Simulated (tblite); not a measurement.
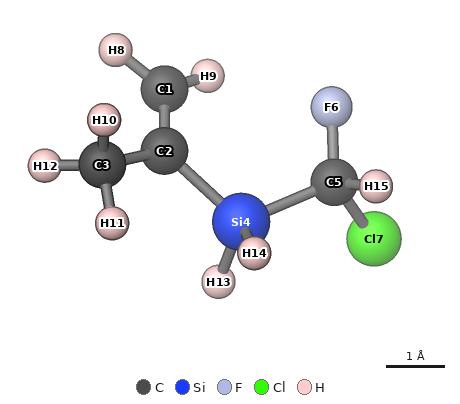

C4H8ClFSi, before the relaxation. The picture is a ball-and-stick view, seen at a tilt.

Level of theory: tblite 0.8.0, GFN2-xTB geometry optimisation, gas phase.

```xyz
15

C    -0.5729   -0.7467    1.4300
C    -0.7848   -0.0372    0.3215
C    -2.1601    0.2065   -0.1963
Si    0.6179    0.6701   -0.6145
C     2.1951   -0.2929   -0.4619
F     2.1269   -1.3330    0.4078
Cl    3.5591    0.7846   -0.0681
H    -1.4821   -1.1233    1.9316
H     0.3953   -0.9594    1.8590
H    -2.6122   -0.7459   -0.5097
H    -2.0636    0.9259   -1.0547
H    -2.7888    0.7149    0.5980
H     0.8687    2.0333   -0.1435
H     0.2598    0.6483   -2.0523
H     2.4373   -0.7372   -1.4687
```

Predict the outcome.

After 173 geometry steps the energy has fallen by 0.443 eV. F6 moves most after the best rigid fit: 1.50 Å. Largest moves by element: F 1.50 Å, Cl 1.23 Å, H 1.21 Å, C 0.31 Å, Si 0.10 Å. Near-neighbour distances that change, for instance: Si4–C5 1.854 → 1.931 Å, C2–Si4 1.829 → 1.887 Å, C3–H12 1.133 → 1.087 Å, C3–H11 1.124 → 1.088 Å. Bond angles that change, for instance: Si4–C5–H15 108.3° → 115.9°, C2–C1–H8 115.4° → 121.8°, C2–Si4–C5 114.2° → 109.6°. Among other motions, groups turn about Si4–C5 by about 55°, C2–C3 by about 55°.

Final geometry:

```xyz
15

C    -0.6557   -0.9843    1.2529
C    -0.8270   -0.1047    0.2716
C    -2.1968    0.3668   -0.1189
Si    0.5978    0.6514   -0.7074
C     2.2448   -0.2488   -0.2517
F     2.5759   -0.0649    1.0602
Cl    3.5466    0.4519   -1.2486
H    -1.4901   -1.3933    1.8031
H     0.3189   -1.3266    1.5564
H    -2.3895    0.1368   -1.1652
H    -2.2671    1.4470   -0.0053
H    -2.9655   -0.1018    0.4910
H     0.8007    2.0637   -0.3832
H     0.4385    0.4424   -2.1493
H     2.2641   -1.3276   -0.4275
```

The end point in the same view:

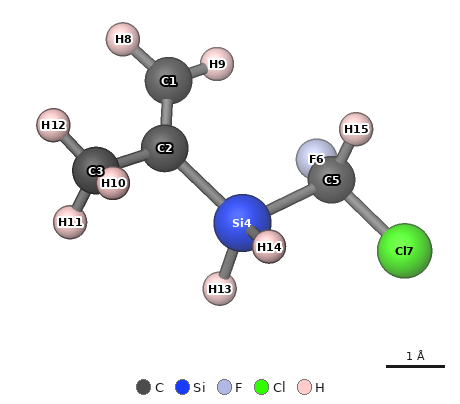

Timing: the GFN2-xTB geometry optimisation behind this (15 atoms in its input) needed 2.2 s of wall time on one thread of Arm Neoverse N1, with a peak memory of 0.18 GiB. The host was shared, so the time is rough.
